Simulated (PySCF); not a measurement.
# CdNH3S (SMILES [NH2][Cd][SH]): a chain of runs

Aim: a geometry optimisation (wB97X-D3(BJ)/LANL08), then the energy (CCSD(T)/Sapporo-DZP), then quasiparticle levels (G0W0/cc-pVTZ-PP) of CdNH3S. 

The results are computed with PySCF 2.14.0.

1 further run of the same task is left out (for a faulty analytic Hessian).

## (1) Starting point

CdNH3S: 6 atoms, total charge 0, spin state singlet. As SMILES, `[NH2][Cd][SH]`. All atoms were displaced at random from a relaxed shape. The run starts from this shape.

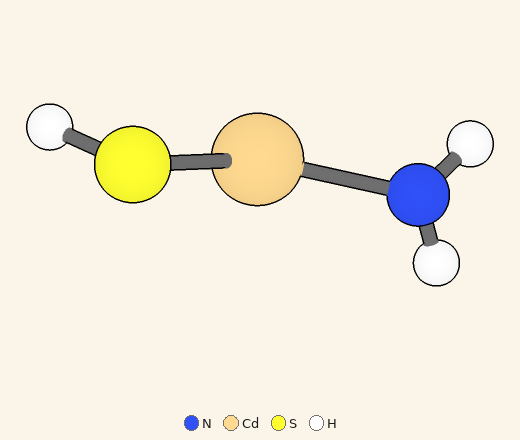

Viewed from a chosen angle; nitrogen blue, cadmium orange, sulfur yellow, hydrogen white.

## (2) A geometry optimisation at wB97X-D3(BJ)/LANL08 (core potential) (run 1)

Input file run.py:

```python
from pyscf import gto, dft
from pyscf.geomopt.geometric_solver import kernel as optimise

molecule = gto.M(
    atom='''
N     -0.940396    -0.322526    -1.290340
Cd     0.376931    -0.292153     0.339495
S      0.963625     1.266376     2.002000
H     -1.572601    -1.132693    -1.468608
H     -0.575418    -0.129865    -2.157802
H      1.843591     0.493160     2.667397
''',
    verbose=3,
    charge=0,
    max_memory=1860,
    ecp={'Cd': 'lanl08', 'S': 'lanl08'},
    basis={'default': 'lanl08', 'N': '6-311g**', 'H': '6-311g**'},
)

mf = dft.RKS(molecule, xc='wb97x-d3bj')
mf.max_cycle = 100
converged, mol_eq = optimise(mf, maxsteps=100)
print('converged:', converged)
print(mol_eq.tostring())

mf.reset(mol_eq)
molecule = mol_eq
mf.kernel()
if not mf.converged:
    mf = mf.newton().run(mf.mo_coeff, mf.mo_occ)
energy = mf.e_tot
print('E(%s) = %.9f' % ('WB97X-D3(BJ)', energy))
```

Started as:

```
OMP_NUM_THREADS=1 python run.py
```

The program printed:

```text
maxiter                   100
----------------------------------------------------------
Custom engine selected.
Bonds will be generated from interatomic distances less than 1.20 times sum of covalent radii
18 internal coordinates being used (instead of 18 Cartesians)
Internal coordinate system (atoms numbered from 1):
Distance 1-2
Distance 1-4
Distance 1-5
Distance 2-3
Distance 3-6
Angle 2-1-4
Angle 2-1-5
Angle 4-1-5
Angle 1-2-3
Angle 2-3-6
Dihedral 4-1-2-3
Dihedral 5-1-2-3
Dihedral 1-2-3-6
Translation-X 1-6
Translation-Y 1-6
Translation-Z 1-6
Rotation-A 1-6
Rotation-B 1-6
Rotation-C 1-6
> ===== Optimization Info: ====
> Job type: Energy minimization
> Maximum number of optimization cycles: 100
> Initial / maximum trust radius (Angstrom): 0.100 / 0.300
> Convergence Criteria:
> Will converge when all 5 criteria are reached:
>  |Delta-E| < 1.00e-06
>  RMS-Grad  < 3.00e-04
>  Max-Grad  < 4.50e-04
>  RMS-Disp  < 1.20e-03
>  Max-Disp  < 1.80e-03
> === End Optimization Info ===

Geometry optimization cycle 1
Cartesian coordinates (Angstrom)
 Atom        New coordinates             dX        dY        dZ
   N  -0.940396  -0.322526  -1.290340    0.000000  0.000000  0.000000
  Cd   0.376931  -0.292153   0.339495    0.000000  0.000000  0.000000
   S   0.963625   1.266376   2.002000    0.000000 -0.000000  0.000000
   H  -1.572601  -1.132693  -1.468608    0.000000  0.000000  0.000000
   H  -0.575418  -0.129865  -2.157802    0.000000  0.000000  0.000000
   H   1.843591   0.493160   2.667397    0.000000  0.000000 -0.000000

WARN: Mole.unit (angstrom) is changed to Bohr

converged SCF energy = -114.79436798532
--------------- RKS_Scanner gradients ---------------
         x                y                z
0 N     0.0290738872     0.0362437943    -0.0475448797
1 Cd     0.0194979629    -0.0001895232     0.0235729947
2 S    -0.0067161559    -0.0053085341    -0.0121059890
3 H    -0.0135226263    -0.0160932100    -0.0097377902
4 H    -0.0253834634    -0.0142833364     0.0492818478
5 H    -0.0029195547    -0.0003592490    -0.0034519066
----------------------------------------------
cycle 1: E = -114.794367985  dE = -114.794  norm(grad) = 0.0970022
Step    0 : Gradient = 3.960e-02/6.648e-02 (rms/max) Energy = -114.7943679853
Hessian Eigenvalues: 2.30000e-02 2.30000e-02 5.00000e-02 ... 2.58542e-01 4.08632e-01 5.53373e-01

Geometry optimization cycle 2
Cartesian coordinates (Angstrom)
 Atom        New coordinates             dX        dY        dZ
   N  -0.969190  -0.336029  -1.316043   -0.028794 -0.013503 -0.025703
  Cd   0.281340  -0.214247   0.292742   -0.095591  0.077906 -0.046753
   S   0.987257   1.266037   2.077179    0.023632 -0.000339  0.075179
   H  -1.553926  -1.155797  -1.435681    0.018675 -0.023104  0.032927
   H  -0.551030  -0.158317  -2.223841    0.024388 -0.028452 -0.066039
   H   1.899373   0.480021   2.696879    0.055782 -0.013139  0.029482
converged SCF energy = -114.803258404438
--------------- RKS_Scanner gradients ---------------
         x                y                z
0 N     0.0000396306     0.0061287241     0.0052947904
1 Cd     0.0036018752    -0.0107971133    -0.0022058622
2 S    -0.0032756274     0.0057084272    -0.0010539775
3 H    -0.0001894176    -0.0001416191    -0.0011033439
4 H    -0.0002799381    -0.0000408148    -0.0008851330
5 H     0.0000844843    -0.0008249405    -0.0000548877
----------------------------------------------
cycle 2: E = -114.803258404  dE = -0.00889042  norm(grad) = 0.0157248
Step    1 : Displace = 7.870e-02/1.317e-01 (rms/max) Trust = 1.000e-01 (=) Grad = 6.420e-03/1.159e-02 (rms/max) E (change) = -114.8032584044 (-8.890e-03) Quality = 1.157
Hessian Eigenvalues: 2.28800e-02 2.30000e-02 4.99999e-02 ... 2.59119e-01 4.15866e-01 6.29141e-01

Geometry optimization cycle 3
Cartesian coordinates (Angstrom)
 Atom        New coordinates             dX        dY        dZ
   N  -0.989651  -0.343401  -1.351057   -0.020461 -0.007372 -0.035014
  Cd   0.203498  -0.087461   0.289450   -0.077842  0.126786 -0.003292
   S   1.008765   1.260623   2.146493    0.021508 -0.005414  0.069314
   H  -1.536159  -1.186562  -1.424698    0.017767 -0.030765  0.010983
   H  -0.532760  -0.207050  -2.259125    0.018271 -0.048733 -0.035284
   H   1.941203   0.442866   2.690634    0.041830 -0.037155 -0.006244
converged SCF energy = -114.806325460639
--------------- RKS_Scanner gradients ---------------
         x                y                z
0 N    -0.0087341845    -0.0021212091     0.0090755475
1 Cd     0.0022483204    -0.0093124252    -0.0030335388
2 S    -0.0012560345     0.0050428685     0.0011828709
3 H     0.0025243069     0.0043809612     0.0004189401
4 H     0.0045519249     0.0019523136    -0.0087187645
5 H     0.0006296301     0.0000281451     0.0010206631
----------------------------------------------
cycle 3: E = -114.806325461  dE = -0.00306706  norm(grad) = 0.0205004
Step    2 : Displace = 7.920e-02/1.493e-01 (rms/max) Trust = 1.414e-01 (+) Grad = 8.369e-03/1.277e-02 (rms/max) E (change) = -114.8063254606 (-3.067e-03) Quality = 1.628
Hessian Eigenvalues: 2.15032e-02 2.30004e-02 4.92220e-02 ... 2.58886e-01 4.24302e-01 6.87527e-01

Geometry optimization cycle 4
Cartesian coordinates (Angstrom)
 Atom        New coordinates             dX        dY        dZ
   N  -0.997761  -0.339031  -1.382890   -0.008110  0.004370 -0.031833
  Cd   0.001730   0.240330   0.284278   -0.201768  0.327790 -0.005172
   S   1.016851   1.221071   2.248853    0.008086 -0.039552  0.102360
   H  -1.450883  -1.238974  -1.342367    0.085276 -0.052412  0.082331
   H  -0.441210  -0.311490  -2.249078    0.091550 -0.104439  0.010047
   H   1.972411   0.309711   2.542148    0.031208 -0.133155 -0.148486
converged SCF energy = -114.810166954455
--------------- RKS_Scanner gradients ---------------
         x                y                z
0 N    -0.0086758897    -0.0033176433     0.0134526516
1 Cd    -0.0037696911    -0.0025472559    -0.0062107675
2 S     0.0013048544    -0.0007845393     0.0003621967
3 H     0.0016602821     0.0036907983     0.0011566596
4 H     0.0086006119     0.0015844749    -0.0110233763
5 H     0.0008951282     0.0013773144     0.0022633865
----------------------------------------------
cycle 4: E = -114.810166954  dE = -0.00384149  norm(grad) = 0.0235055
Step    3 : Displace = 1.993e-01/3.853e-01 (rms/max) Trust = 2.000e-01 (+) Grad = 9.596e-03/1.635e-02 (rms/max) E (change) = -114.8101669545 (-3.841e-03) Quality = 1.123
Hessian Eigenvalues: 2.10450e-02 2.30004e-02 4.67352e-02 ... 2.58887e-01 4.23446e-01 6.68551e-01

Geometry optimization cycle 5
Cartesian coordinates (Angstrom)
 Atom        New coordinates             dX        dY        dZ
   N  -0.987975  -0.338622  -1.384061    0.009787  0.000409 -0.001172
  Cd  -0.022076   0.301997   0.300613   -0.023806  0.061667  0.016335
   S   1.015000   1.221025   2.271566   -0.001851 -0.000046  0.022713
   H  -1.435667  -1.243674  -1.328098    0.015216 -0.004700  0.014269
   H  -0.426506  -0.332814  -2.236419    0.014704 -0.021324  0.012658
   H   1.957707   0.273240   2.477867   -0.014705 -0.036471 -0.064281
converged SCF energy = -114.810783665305
--------------- RKS_Scanner gradients ---------------
         x                y                z
0 N    -0.0053669269    -0.0023315053     0.0036066137
1 Cd    -0.0004492303     0.0009654962     0.0005147012
2 S     0.0006873356    -0.0014394823    -0.0007952784
3 H     0.0006004301     0.0013503212     0.0002174244
4 H     0.0039911217     0.0004834862    -0.0050860173
5 H     0.0005545323     0.0009810585     0.0015549938
----------------------------------------------
cycle 5: E = -114.810783665  dE = -0.000616711  norm(grad) = 0.00998864
Step    4 : Displace = 4.508e-02/7.414e-02 (rms/max) Trust = 2.828e-01 (+) Grad = 4.078e-03/6.874e-03 (rms/max) E (change) = -114.8107836653 (-6.167e-04) Quality = 1.318
Hessian Eigenvalues: 2.07175e-02 2.30004e-02 4.64456e-02 ... 2.58955e-01 4.23004e-01 5.46233e-01

Geometry optimization cycle 6
Cartesian coordinates (Angstrom)
 Atom        New coordinates             dX        dY        dZ
   N  -0.973020  -0.335683  -1.375122    0.014954  0.002940  0.008939
  Cd  -0.028349   0.323858   0.308608   -0.006273  0.021861  0.007994
   S   1.007917   1.225596   2.281326   -0.007083  0.004571  0.009760
   H  -1.425219  -1.240354  -1.313249    0.010448  0.003320  0.014849
   H  -0.416061  -0.341864  -2.219302    0.010445 -0.009050  0.017117
   H   1.933230   0.247956   2.417690   -0.024477 -0.025284 -0.060178
converged SCF energy = -114.811005823441
--------------- RKS_Scanner gradients ---------------
         x                y                z
0 N     0.0003728525     0.0003923735    -0.0016014450
1 Cd    -0.0000093344     0.0005659875     0.0006977026
2 S     0.0001155831    -0.0008319549    -0.0008599105
3 H     0.0000947411    -0.0003868986    -0.0000728839
4 H    -0.0005872906    -0.0001057768     0.0014337161
5 H     0.0000245301     0.0003809386     0.0004197676
----------------------------------------------
cycle 6: E = -114.811005823  dE = -0.000222158  norm(grad) = 0.00282972
Step    5 : Displace = 3.349e-02/6.882e-02 (rms/max) Trust = 3.000e-01 (+) Grad = 1.155e-03/1.690e-03 (rms/max) E (change) = -114.8110058234 (-2.222e-04) Quality = 1.102
Hessian Eigenvalues: 2.06655e-02 2.30004e-02 4.85009e-02 ... 2.58884e-01 4.23246e-01 6.20264e-01

Geometry optimization cycle 7
Cartesian coordinates (Angstrom)
 Atom        New coordinates             dX        dY        dZ
   N  -0.968026  -0.337521  -1.372975    0.004994 -0.001838  0.002147
  Cd  -0.023157   0.318205   0.311462    0.005192 -0.005652  0.002854
   S   1.006017   1.229082   2.285136   -0.001900  0.003486  0.003810
   H  -1.429151  -1.237820  -1.313343   -0.003932  0.002534 -0.000094
   H  -0.417651  -0.341135  -2.221835   -0.001591  0.000729 -0.002533
   H   1.929485   0.247531   2.410115   -0.003744 -0.000424 -0.007575
converged SCF energy = -114.811027676073
--------------- RKS_Scanner gradients ---------------
         x                y                z
0 N     0.0003503467     0.0004491084    -0.0013658409
1 Cd     0.0001477245     0.0001167871     0.0006413698
2 S     0.0000484517    -0.0001876626    -0.0003712169
3 H    -0.0000746039    -0.0004531144     0.0000373366
4 H    -0.0004246231    -0.0000073870     0.0009884776
5 H    -0.0000356806     0.0000961506     0.0000872073
----------------------------------------------
cycle 7: E = -114.811027676  dE = -2.18526e-05  norm(grad) = 0.00204939
Step    6 : Displace = 6.222e-03/8.213e-03 (rms/max) Trust = 3.000e-01 (=) Grad = 8.367e-04/1.480e-03 (rms/max) E (change) = -114.8110276761 (-2.185e-05) Quality = 1.317
Hessian Eigenvalues: 1.97632e-02 2.29978e-02 4.21372e-02 ... 2.58585e-01 4.25054e-01 5.47589e-01

Geometry optimization cycle 8
Cartesian coordinates (Angstrom)
 Atom        New coordinates             dX        dY        dZ
   N  -0.964040  -0.339272  -1.371531    0.003986 -0.001751  0.001444
  Cd  -0.023500   0.317871   0.312549   -0.000343 -0.000334  0.001087
   S   1.003464   1.228826   2.288689   -0.002553 -0.000256  0.003553
   H  -1.431505  -1.235676  -1.312552   -0.002354  0.002144  0.000791
   H  -0.417069  -0.342388  -2.223732    0.000582 -0.001253 -0.001897
   H   1.928934   0.247491   2.403341   -0.000551 -0.000040 -0.006774
converged SCF energy = -114.811033958488
--------------- RKS_Scanner gradients ---------------
         x                y                z
0 N    -0.0000386838     0.0001575148    -0.0002425386
1 Cd    -0.0001090967    -0.0001911680     0.0001677060
2 S     0.0000721556     0.0001301918    -0.0000446362
3 H     0.0000466165    -0.0000715772     0.0000934190
4 H     0.0000649427     0.0000396363     0.0000921991
5 H    -0.0000257294    -0.0000500793    -0.0000482909
----------------------------------------------
cycle 8: E = -114.811033958  dE = -6.28241e-06  norm(grad) = 0.000470817
Step    7 : Displace = 4.132e-03/6.314e-03 (rms/max) Trust = 3.000e-01 (=) Grad = 1.922e-04/2.918e-04 (rms/max) E (change) = -114.8110339585 (-6.282e-06) Quality = 1.186
Hessian Eigenvalues: 1.71861e-02 2.29867e-02 3.62938e-02 ... 2.58908e-01 4.23886e-01 5.64767e-01

Geometry optimization cycle 9
Cartesian coordinates (Angstrom)
 Atom        New coordinates             dX        dY        dZ
   N  -0.962577  -0.340401  -1.371634    0.001463 -0.001129 -0.000102
  Cd  -0.023659   0.317069   0.312835   -0.000159 -0.000803  0.000286
   S   1.002066   1.227837   2.290125   -0.001398 -0.000989  0.001436
   H  -1.433803  -1.234743  -1.313766   -0.002298  0.000933 -0.001214
   H  -0.417284  -0.343347  -2.225147   -0.000215 -0.000960 -0.001415
   H   1.930589   0.249126   2.402739    0.001655  0.001635 -0.000602
converged SCF energy = -114.811035175377
--------------- RKS_Scanner gradients ---------------
         x                y                z
0 N    -0.0001184106     0.0000723978    -0.0000001382
1 Cd    -0.0001661870    -0.0001948492     0.0001177756
2 S     0.0001010405     0.0001592479     0.0000243153
3 H     0.0000511932    -0.0000017668     0.0000636039
4 H     0.0001537841     0.0000314325    -0.0001438683
5 H    -0.0000117893    -0.0000517153    -0.0000436233
----------------------------------------------
cycle 9: E = -114.811035175  dE = -1.21689e-06  norm(grad) = 0.000437721
Step    8 : Displace = 2.014e-03/2.917e-03 (rms/max) Trust = 3.000e-01 (=) Grad = 1.787e-04/2.819e-04 (rms/max) E (change) = -114.8110351754 (-1.217e-06) Quality = 1.516
Hessian Eigenvalues: 1.03600e-02 2.29362e-02 3.30992e-02 ... 2.58777e-01 4.24029e-01 6.44971e-01

Geometry optimization cycle 10
Cartesian coordinates (Angstrom)
 Atom        New coordinates             dX        dY        dZ
   N  -0.960630  -0.342074  -1.372056    0.001947 -0.001672 -0.000422
  Cd  -0.024160   0.315784   0.312954   -0.000501 -0.001285  0.000119
   S   0.999585   1.225744   2.291599   -0.002482 -0.002093  0.001474
   H  -1.437338  -1.233468  -1.315919   -0.003535  0.001275 -0.002153
   H  -0.417400  -0.345079  -2.226770   -0.000116 -0.001731 -0.001624
   H   1.933433   0.251921   2.402027    0.002843  0.002795 -0.000712
converged SCF energy = -114.811036155854
--------------- RKS_Scanner gradients ---------------
         x                y                z
0 N    -0.0000270739     0.0000298092     0.0000991358
1 Cd    -0.0002235452    -0.0001447361     0.0000991723
2 S     0.0001137912     0.0001071552     0.0000085496
3 H     0.0000364483     0.0000349196     0.0000061179
4 H     0.0001060220     0.0000086471    -0.0001815994
5 H     0.0000031301    -0.0000207103    -0.0000130781
----------------------------------------------
cycle 10: E = -114.811036156  dE = -9.80477e-07  norm(grad) = 0.000405214
Step    9 : Displace = 3.097e-03/4.546e-03 (rms/max) Trust = 3.000e-01 (=) Grad = 1.654e-04/2.842e-04 (rms/max) E (change) = -114.8110361559 (-9.805e-07) Quality = 1.210
Hessian Eigenvalues: 8.57930e-03 2.28838e-02 3.35793e-02 ... 2.58648e-01 4.24336e-01 6.15965e-01

Geometry optimization cycle 11
Cartesian coordinates (Angstrom)
 Atom        New coordinates             dX        dY        dZ
   N  -0.960168  -0.342747  -1.372452    0.000462 -0.000674 -0.000397
  Cd  -0.024303   0.314959   0.312782   -0.000143 -0.000825 -0.000172
   S   0.998469   1.224808   2.291685   -0.001115 -0.000937  0.000087
   H  -1.438712  -1.233197  -1.316903   -0.001374  0.000271 -0.000985
   H  -0.417395  -0.345875  -2.227231    0.000006 -0.000796 -0.000461
   H   1.934471   0.253062   2.401738    0.001038  0.001141 -0.000289
converged SCF energy = -114.811036312288
--------------- RKS_Scanner gradients ---------------
         x                y                z
0 N     0.0000799164     0.0000434195    -0.0000012335
1 Cd    -0.0002124923    -0.0001084141     0.0001346771
2 S     0.0001000934     0.0000601906    -0.0000428067
3 H     0.0000135273     0.0000144817    -0.0000092716
4 H     0.0000224316     0.0000063507    -0.0000646009
5 H     0.0000051104    -0.0000009111     0.0000015956
----------------------------------------------
cycle 11: E = -114.811036312  dE = -1.56434e-07  norm(grad) = 0.000322516
Step   10 : Displace = 1.162e-03/1.718e-03 (rms/max) Trust = 3.000e-01 (=) Grad = 1.317e-04/2.739e-04 (rms/max) E (change) = -114.8110363123 (-1.564e-07) Quality = 1.105
Hessian Eigenvalues: 8.57930e-03 2.28838e-02 3.35793e-02 ... 2.58648e-01 4.24336e-01 6.15965e-01
Converged! =D

converged: True
N          -0.96016778       -0.34274735       -1.37245249
Cd         -0.02430322        0.31495941        0.31278229
S           0.99846918        1.22480755        2.29168535
H          -1.43871171       -1.23319698       -1.31690347
H          -0.41739464       -0.34587485       -2.22723149
H           1.93447077        0.25306207        2.40173788
converged SCF energy = -114.811036312306
E(WB97X-D3(BJ)) = -114.811036312
```

Wall time 2.6 min (1 thread of Arm Neoverse N1, shared host); peak memory 0.8 GiB.

The path in brief:

| step | energy from the first frame kept (eV) | largest force (eV/Å) |
| --- | --- | --- |
| 0 | 0.0000 | 3.4185 |
| 1 | -0.2419 | 0.5962 |
| 2 | -0.3254 | 0.6568 |
| 3 | -0.4299 | 0.8406 |
| 4 | -0.4467 | 0.3535 |
| 5 | -0.4527 | 0.0869 |
| 6 | -0.4533 | 0.0761 |
| 7 | -0.4535 | 0.0150 |
| 8 | -0.4535 | 0.0145 |
| 9 | -0.4536 | 0.0146 |
| 10 | -0.4536 | 0.0141 |

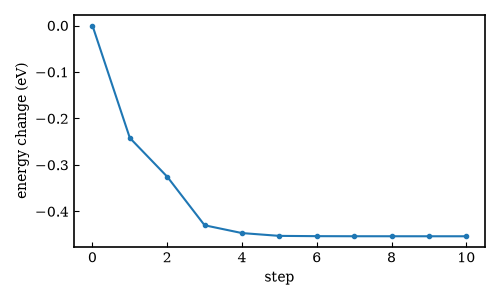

Energy along the run.

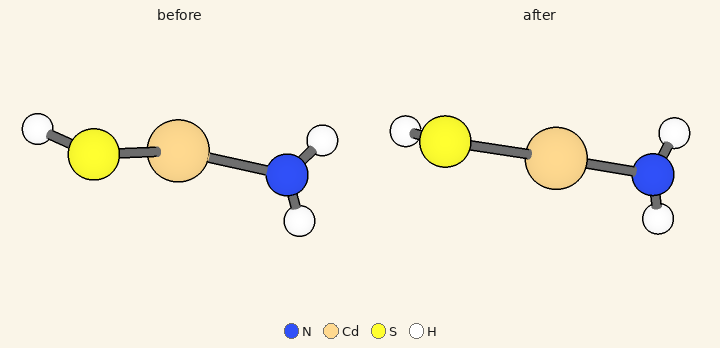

Before and after, at one scale.

After the run. Bond lengths: N1–Cd2 2.037 Å, Cd2–S3 2.406 Å, N1–H4 1.012 Å, N1–H5 1.013 Å, S3–H6 1.354 Å. Angles: N1–Cd2–S3 176.3°, Cd2–N1–H4 117.1°, Cd2–N1–H5 116.9°, Cd2–S3–H6 95.1°, H4–N1–H5 107.3°.

[end of part 1 of 2]
